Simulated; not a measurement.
# AgCl6: from a guess to a relaxed structure

The task: take a trial cell of AgCl6 to zero force and stress.

Method: DFT PBE, scalar-relativistic, plane waves, PAW.

1 further run of the same task is left out (it didn't finish).

## 1. Starting point

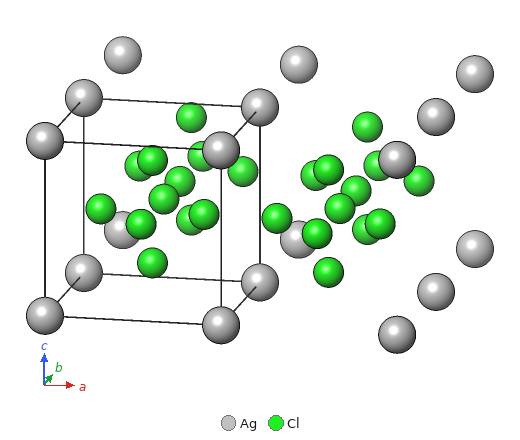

Start, viewed slightly off an axis; silver light grey, chlorine green. 2×2×1 cells are drawn. Atoms on the faces are drawn again on the opposite ones.

Structure file:

```xyz
7
Lattice="5.6622 0.0000 0.0000 0.0000 5.6622 0.0000 0.0000 0.0000 5.6622" Properties=species:S:1:pos:R:3 pbc="T T T"
Ag    0.0000    0.0000    0.0000
Cl    1.1721    2.8311    2.8311
Cl    2.8311    1.1721    2.8311
Cl    4.4901    2.8311    2.8311
Cl    2.8311    4.4901    2.8311
Cl    2.8311    2.8311    1.1721
Cl    2.8311    2.8311    4.4901
```

The cell is invented: species swapped into a database cell of GdB6 (Pm-3m, No. 221), with Ag on the Gd sites and Cl on the B sites. The dimensions are guesses.

## 2. The guess as it stands, on a coarse mesh

Contents of input.yaml:

```yaml
crystal:
  lattice:
    - [5.66220942, 0.0, 0.0]
    - [0.0, 5.66220942, 0.0]
    - [0.0, 0.0, 5.66220942]
  atoms:
    - { symbol: Ag, position: [0.0, 0.0, 0.0] }
    - { symbol: Cl, position: [0.207, 0.5, 0.5] }
    - { symbol: Cl, position: [0.5, 0.207, 0.5] }
    - { symbol: Cl, position: [0.793, 0.5, 0.5] }
    - { symbol: Cl, position: [0.5, 0.793, 0.5] }
    - { symbol: Cl, position: [0.5, 0.5, 0.207] }
    - { symbol: Cl, position: [0.5, 0.5, 0.793] }
basis:
  ecutwfc: 420
kpoints:
  mp_grid: { grid: [4, 4, 4] }
hamiltonian:
  xc: pbe
scf:
  occupations: { method: gaussian, width: 0.1 }
  lower_state_search: "off"
output:
  forces: true
  stress: true
  eigenvalues: true
```

On the command line:

```bash
$ dft run input.yaml --threads 1 --pin off --max-ram 2048MiB --backend cpu --events-out ev --progress --plain --runs-dir out
```

Output, shortened:

```text
Warning: RAYON_NUM_THREADS=1 ignored (pool sized by the plan → 1); use --threads N
[...]
Pseudopotentials: kind: paw
Pseudopotential: Ag, paw, valence charge 19, recommended cutoff 420 eV (normal), Ag.paw
Pseudopotential: Cl, paw, valence charge 7, recommended cutoff 420 eV (normal), Cl.paw
Functional definition: PBE
[...]
Crystal: 7 atoms, lattice volume = 181.534 Å³
Basis set: ecut = 420 eV, 3575 PW (Γ), exchange–correlation on 80×80×80 points (8 copies of the dense FFT grid, shifted against one another)
Bands: 38, of which v1, the nominal top of the filled ones, is band 31 counted from 1 (30 counted from 0)
Symmetry: 48 space group operations
Space group: Pm-3m (ITA 221), of the structure as read, at distance tolerance 5.7e-5 Å
[...]
Free energy (F): -14054.931691 eV
[...]
E sigma→0 (E₀):  -14054.911209 eV
Entropy (-TS):   -0.040963 eV (-5.852 meV/atom)
Fermi energy:    4.453262 eV
[...]
--- Forces (eV/Å), atoms counted from 1 ---
  atom   1  Ag    -0.00000000     0.00000000    -0.00000000
  atom   2  Cl    -7.12949746    -0.00000000    -0.00000000
  atom   3  Cl     0.00000000    -7.12949746     0.00000000
  atom   4  Cl     7.12949746     0.00000000    -0.00000000
  atom   5  Cl    -0.00000000     7.12949746     0.00000000
  atom   6  Cl     0.00000000     0.00000000    -7.12949746
  atom   7  Cl     0.00000000    -0.00000000     7.12949746
[...]
--- Stress (GPa, compression-positive) ---
       23.226243       0.000000       0.000000
        0.000000      23.226243       0.000000
        0.000000       0.000000      23.226243
  P = ⅓ Tr σ = 23.2262 GPa (232.262 kbar)
--- Band table (eV; the first three rows and the last of 10) ---
[...]
```

Run time: 4.2 s. Hardware: 1 thread of Arm Neoverse V2, shared host; peak memory 0.39 GiB.

The probe gives pressure 23.2 GPa, largest force 7.13 eV/Å, gap on this mesh none (metal). A guess like this is first relaxed loosely on the coarse mesh.

## 3. Spin check on a coarse mesh

input.yaml: that of step 2 with these lines changed.

```diff
@@ -6,3 +6,3 @@
   atoms:
-    - { symbol: Ag, position: [0.0, 0.0, 0.0] }
+    - { symbol: Ag, position: [0.0, 0.0, 0.0], spin: 1.0 }
     - { symbol: Cl, position: [0.207, 0.5, 0.5] }
@@ -26 +26,4 @@
   eigenvalues: true
+  populations: true
+magnetization:
+  spin_polarized: true
```

On the command line:

```bash
$ dft run input.yaml --threads 1 --pin off --max-ram 2048MiB --backend cpu --events-out ev --progress --plain --runs-dir out
```

Output, shortened:

```text
[...]
SCF converged after 22 iterations
Magnetization: -0.0000 μB (30.5000 up, 30.5000 down)
Absolute magnetization: 0.0000 μB (∫|ρ↑−ρ↓|, with the PAW one-centre terms)
Spin contamination: 0.0000 ħ² per cell (⟨S²⟩ above its minimum at these occupations)
[...]
Free energy (F): -14054.931691 eV
[...]
E sigma→0 (E₀):  -14054.911209 eV
Entropy (-TS):   -0.040963 eV (-5.852 meV/atom)
Fermi energy:    4.453250 eV
[...]
        0.000000       0.000000      23.226164
  P = ⅓ Tr σ = 23.2262 GPa (232.262 kbar)
--- Band table (eV; the first three rows and the last of 20) ---
[...]
--- Löwdin populations: 7 sites ---
  site symbol       q [e]    m [muB]
     0     Ag     18.5841    -0.0000
     1     Cl      6.9724     0.0000
     2     Cl      6.9724     0.0000
     3     Cl      6.9724     0.0000
     4     Cl      6.9724     0.0000
     5     Cl      6.9724     0.0000
     6     Cl      6.9724     0.0000
  spilling = 0.009530 (of n_electrons = 61.000000)
```

Wall time 20 s (1 thread of Arm Neoverse V2, shared host); peak memory 0.45 GiB.

By site:

```tsv
atom	Löwdin electrons
Ag1	18.58
Cl2	6.97
Cl3	6.97
Cl4	6.97
Cl5	6.97
Cl6	6.97
Cl7	6.97
```

The Löwdin counts miss 0.58 of the 61 electrons, which the atomic orbitals do not span, so they are no charges.

The same cell is solved with trial moments on Ag. The largest site moment that stays is 0.00 μB and the cell's total 0.00 μB. The workflow keeps spin only above 0.25 μB on a site, so the next run goes without spin.

[end of part 1 of 4]
